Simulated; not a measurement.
C$_{2}$H$_{10}$OSi$_{3}$: several calculations on one system

**1. Relaxation**

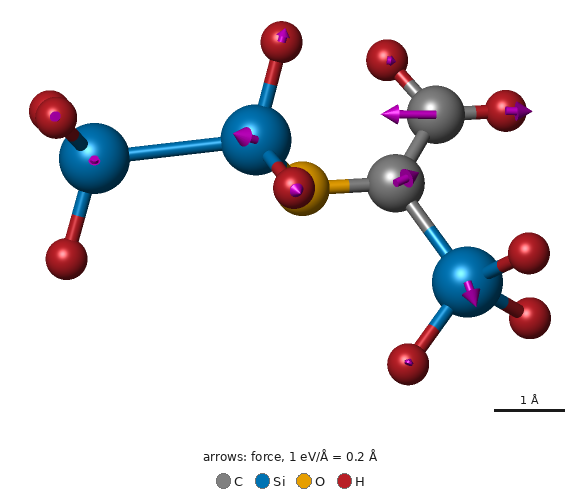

Starting geometry of C2H10OSi3 with the computed forces as purple arrows. A ball-and-stick model, seen at a tilt.

The run was meant to prepare an end point of a later path (torsion) calculation, from a guessed geometry; whether the relaxed structure still is that end point isn't judged here.

Theory: RKS B3LYP-D4/6-31G. Settings: no spin polarisation; force threshold 0.015 eV/Å; at most 40 steps.

Q: What follows when this structure is relaxed?

A: It isn't relaxed: the largest force vector, on a C atom, is 4.05 eV/Å. The final displacements have little in common with the starting forces (cosine between the two patterns −0.09). An H atom moves most after the best rigid fit: 2.25 Å. Largest moves by element: H 2.25 Å, C 0.80 Å, Si 0.77 Å, O 0.57 Å. Some distances before and after: O–Si 1.663 → 1.763 Å, C–Si 1.847 → 1.908 Å, H–Si 1.450 → 1.507 Å, C–H 1.034 → 1.083 Å. Among the angles between lasting bonds that change: C–C–H 114.7° → 123.3°, O–Si–Si 111.0° → 103.2°, C–C–Si 119.5° → 125.3°. Among other motions, groups turn about C–O by about 85°, C–Si by about 45°. The energy falls by 63.8 kJ/mol in 33 accepted moves (35 points after the start). The largest force component goes from 3.4 to 0.01 eV/Å. The line search rejected the trial steps at points 23, 29 of the run, counted from 0. The run took 4.6 min on 1 thread of Arm Neoverse V1, with other jobs on the host, peak memory 0.23 GiB.

**2. Relaxation**

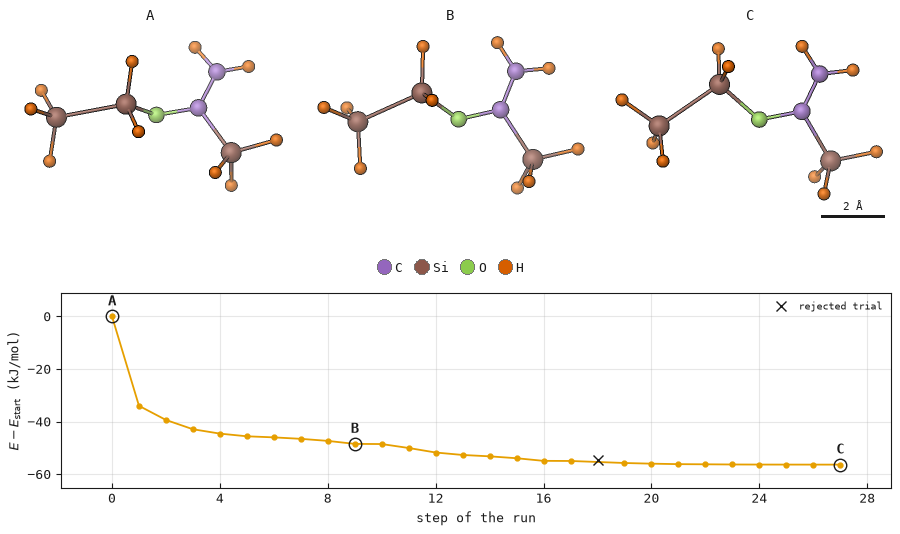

Frames of a relaxation of C2H10OSi3, marked on the history of the run. A ball-and-stick model, seen at a tilt.

The run was meant to prepare an end point of a later path (torsion) calculation, from a guessed geometry; whether the relaxed structure still is that end point isn't judged here.

Method: RKS B3LYP-D4/6-31G.

Input
```yaml
crystal:
  periodic: [false, false, false]
  atoms:
    - { symbol: C, position_ang: [-0.3285, -2.476, 0.2238] }
    - { symbol: C, position_ang: [0.1603, -1.2653, 0.5964] }
    - { symbol: Si, position_ang: [1.7128, -1.1791, 1.5938] }
    - { symbol: O, position_ang: [-0.4559, -0.0657, 0.3569] }
    - { symbol: Si, position_ang: [-0.1843, 0.8248, -1.0215] }
    - { symbol: Si, position_ang: [-1.5382, 2.7197, -1.0735] }
    - { symbol: H, position_ang: [0.1187, -3.3872, 0.4195] }
    - { symbol: H, position_ang: [-1.2855, -2.4379, -0.3262] }
    - { symbol: H, position_ang: [2.49088, -2.49352, 1.57149] }
    - { symbol: H, position_ang: [1.4198, -0.84496, 3.01799] }
    - { symbol: H, position_ang: [2.64294, -0.11135, 1.06288] }
    - { symbol: H, position_ang: [-0.3815, 0.0081, -2.2037] }
    - { symbol: H, position_ang: [1.1989, 1.2602, -0.9868] }
    - { symbol: H, position_ang: [-1.3517, 3.5754, 0.1428] }
    - { symbol: H, position_ang: [-1.2364, 3.5079, -2.2746] }
    - { symbol: H, position_ang: [-2.9714, 2.3621, -1.1095] }
basis:
  gaussian: { orbitals: "6-31G" }
hamiltonian:
  xc: b3lyp
  dispersion: d4
relax:
  f_tol: 0.015
  max_steps: 40
```

Command:
```bash
dft run input.yaml --threads 1 --pin off --max-ram 2048MiB --backend cpu --events-out ev --progress --plain --runs-dir out
```

Q: Describe the path.

A: The largest move after the best rigid fit is that of H13, 2.11 Å. Largest moves by element: H 2.11 Å, C 1.02 Å, Si 0.74 Å, O 0.56 Å. Among the contacts that change: O4–Si5 1.663 → 1.763 Å, C2–Si3 1.847 → 1.908 Å, Si5–H12 1.450 → 1.507 Å, C1–H7 1.034 → 1.083 Å. Among the angles between lasting bonds that change: C2–C1–H8 114.7° → 123.3°, O4–Si5–Si6 111.0° → 103.2°, C1–C2–Si3 119.5° → 125.3°. Among other motions, groups turn about C2–O4 by about 85°. After 26 accepted moves (27 points after the start) the energy has fallen by 56.4 kJ/mol. The largest force component goes from 3.4 to 0.0086 eV/Å. The line search rejected the trial step at point 18 of the run, counted from 0. The forces were under the threshold at step 20 (counted from 0), but the run went on from there. The run took 3.6 min on 1 thread of Arm Neoverse V1, with other jobs on the host, peak memory 0.23 GiB. From step 0 to 9: H13 moves most (1.14 Å), energy −48.5 kJ/mol. From step 9 to 27: H atoms move most (1.10 Å), energy −7.88 kJ/mol.

| step | E − E(0), kJ/mol | largest force component, eV/Å | note |
| --- | --- | --- | --- |
| 0 | 0.00 | 3.3745 |  |
| 1 | -33.99 | 1.1102 |  |
| 2 | -39.37 | 0.6289 |  |
| 3 | -42.90 | 0.3299 |  |
| 4 | -44.56 | 0.1369 |  |
| 5 | -45.58 | 0.0732 |  |
| 6 | -45.99 | 0.2025 |  |
| 7 | -46.54 | 0.1437 |  |
| 8 | -47.32 | 0.1708 |  |
| 9 | -48.47 | 0.1487 |  |
| 10 | -48.53 | 0.2824 |  |
| 11 | -50.03 | 0.1658 |  |
| 12 | -51.75 | 0.0887 |  |
| 13 | -52.68 | 0.2560 |  |
| 14 | -53.20 | 0.2426 |  |
| 15 | -53.92 | 0.1828 |  |
| 16 | -54.92 | 0.0241 |  |
| 17 | -54.96 | 0.1906 |  |
| 18 | -54.69 | 0.2637 | rejected |
| 19 | -55.73 | 0.0671 |  |
| 20 | -55.99 | 0.0067 |  |
| 21 | -56.17 | 0.0411 |  |
| 22 | -56.23 | 0.0432 |  |
| 23 | -56.30 | 0.0341 |  |
| 24 | -56.33 | 0.0211 |  |
| 25 | -56.34 | 0.0298 |  |
| 26 | -56.35 | 0.0194 |  |
| 27 | -56.35 | 0.0086 |  |

**3. Path**

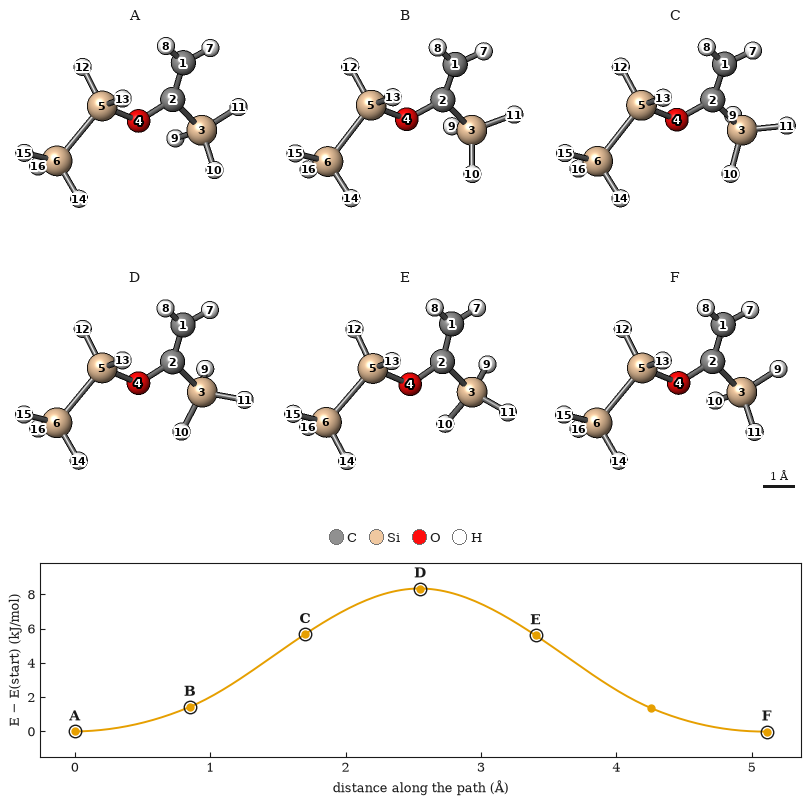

NEB run on C$_{2}$H$_{10}$OSi$_{3}$. Images are numbered from 0 (start) to 6 (end). Frames A to F are images 0, 1, 2, 3, 4, 6. Style: ball-and-stick. Shown at a tilt.

Computed with an electronic-structure code, RKS B3LYP-D4/6-31G. Settings: 5 movable images; climbing image; force threshold 0.03 eV/Å; iteration limit 49; starting path by image-dependent pair potential.

Q: Read off the barrier and say what moves.

A: The motion is a rotation about the C2–Si3 bond by about 120°. No bond forms or breaks between the ends. The barrier is about 8.3 kJ/mol in both directions, with image 3 at the top; the ends have the same energy. The band converged in 8 iterations. The largest component of the band force went from 0.7 to 0.024 eV/Å. The climbing image converged on the top of the path. Its vibrational analysis gives one imaginary mode (139i cm⁻¹), as a transition state must have.
